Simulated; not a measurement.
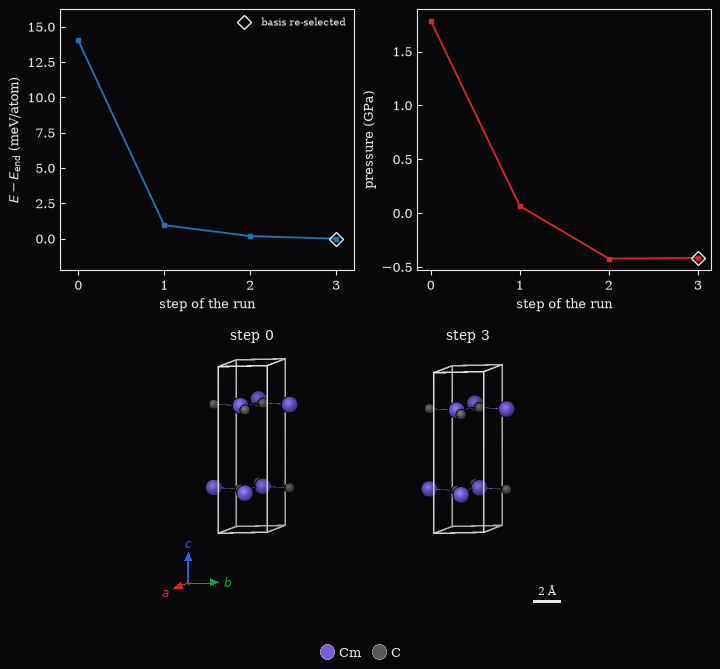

First and last geometry of a relaxation of solid CmC (built on the hBN type), with the history of the run. A ball-and-stick model of the cell of the calculation, seen slightly off an axis.

Case: volume 39.115 Å^3/atom.

Computed with an electronic-structure code, DFT PBEsol, scalar-relativistic, plane waves, PAW.

Input file:
```yaml
crystal:
  lattice:
    - [3.7641751744, 0.0, 0.0]
    - [-1.8820875872, 3.2598713254, 0.0]
    - [0.0, 0.0, 12.7505272515]
  atoms:
    - { symbol: Cm, position: [0.3333333333, 0.6666666667, 0.25], spin: 6.38 }
    - { symbol: Cm, position: [0.6666666667, 0.3333333333, 0.75], spin: 6.38 }
    - { symbol: C, position: [0.3333333333, 0.6666666667, 0.75] }
    - { symbol: C, position: [0.6666666667, 0.3333333333, 0.25] }
basis:
  ecutwfc: 420
  ecutrho_ratio: 4
kpoints:
  mp_grid: { grid: [10, 10, 4] }
hamiltonian:
  xc: pbesol
scf:
  occupations: { method: gaussian, width: 0.05 }
output:
  forces: true
  stress: true
  eigenvalues: true
  populations: true
magnetization:
  spin_polarized: true
relax:
  f_tol: 0.04
  max_steps: 40
  cell: { stress_tol: 0.4, fix: [volume] }
```

**Did the run converge, and what did it change?**

It converged. The energy falls by 14.0 meV per atom in 2 accepted moves (3 points after the start). All forces vanish by symmetry, so only the cell relaxes. The pressure goes from 1.79 to −0.41 GPa. The SCF was repeated once at an unchanged geometry on a basis and grid sized afresh for the cell, which shifted the energy by 0.2 meV per atom at most. The atoms keep their places relative to the cell (all moves are under 0.005 Å). The drawn cell changes at constant volume: a = b 3.764 → 3.833 Å (+1.8 %), c 12.751 → 12.299 Å (−3.5 %). Some distances before and after: Cm1–C4 2.173 → 2.213 Å. The space group stays P6_3/mmc (No. 194). The run may lie on a higher electronic state than the lowest, so the end point isn't shown to be the ground-state structure.

```json
{"step": "0", "E − E(0), meV/atom": "0.00", "pressure, GPa": "1.79", "note": ""}
{"step": "1", "E − E(0), meV/atom": "-13.07", "pressure, GPa": "0.07", "note": ""}
{"step": "2", "E − E(0), meV/atom": "-13.85", "pressure, GPa": "-0.42", "note": ""}
{"step": "3", "E − E(0), meV/atom": "-14.04", "pressure, GPa": "-0.41", "note": "same geometry, new basis"}
```

Timing: the PBEsol fixed-volume relaxation behind this (4 atoms in its input) took 18 s on 4 threads (processor not recorded). The program was a development build.
